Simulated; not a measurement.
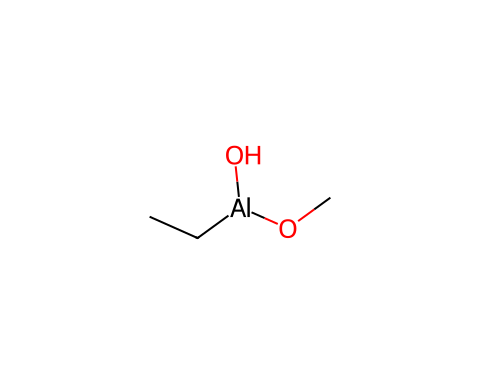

The picture comes from a calculation with the program.

A structural formula.

Question: Give its SMILES.

Answer: C[CH2][Al]([OH])[O]C

Question: What is the molecular formula?

Answer: C3H9AlO2.

Question: An optimisation with PBE0-D4/def2-TZVP gave a structure of which point group?

Answer: Cs. Other conformers may differ.

Run time: the PBE0-D4/def2-TZVP relaxation behind this (15 atoms in its input) took 36 s of wall time on one NVIDIA H100 GPU, with 2 threads of AMD EPYC 7R13. The host and GPU were shared, and the program was a development build.
